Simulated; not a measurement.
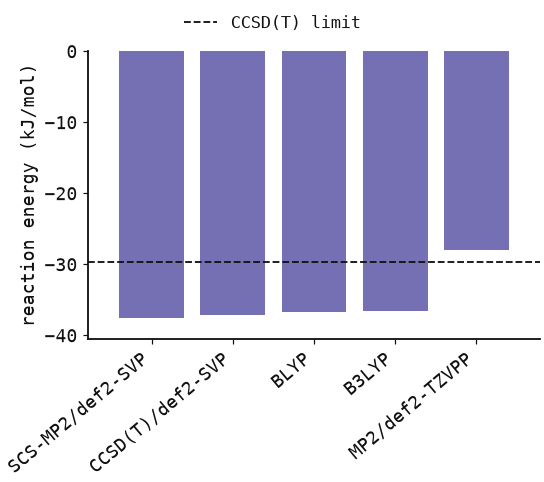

Electronic reaction energy of C₂H₅BBrCl (CCB(Cl)Br) + GeHSF ([F][Ge][SH]) [singlet] → C₂H₆BClS (CCB(S)Cl) + GeBrF ([F][Ge][Br]) [singlet] (SMILES in brackets) at several levels (functionals in def2-TZVPP unless a basis is named), isolated molecules at PBE0-D4 triple-zeta geometries, minima by their frequencies, no zero-point or thermal terms. The line is frozen-core CCSD(T) at the basis limit (MP2 extrapolated from triple and quadruple zeta, plus CCSD(T) less MP2 in a smaller set). The distance of SCS-MP2/def2-SVP, CCSD(T)/def2-SVP and MP2/def2-TZVPP to the limit includes basis error.

**What range do the values span, the line included?**

From −37.6 kJ/mol (SCS-MP2/def2-SVP) to −28.0 kJ/mol (MP2/def2-TZVPP).

**Give the values.**

```csv
level,kJ/mol,less CCSD(T) limit
SCS-MP2/def2-SVP,−37.6,−7.8
CCSD(T)/def2-SVP,−37.2,−7.4
BLYP,−36.7,−7.0
B3LYP,−36.5,−6.8
MP2/def2-TZVPP,−28.0,1.7
CCSD(T) limit,−29.7,0.0
```

Note: no scalar relativity up to krypton; outer-core shells are correlated without core-valence functions, which makes the correlated values less sure; one conformer of each flexible molecule.
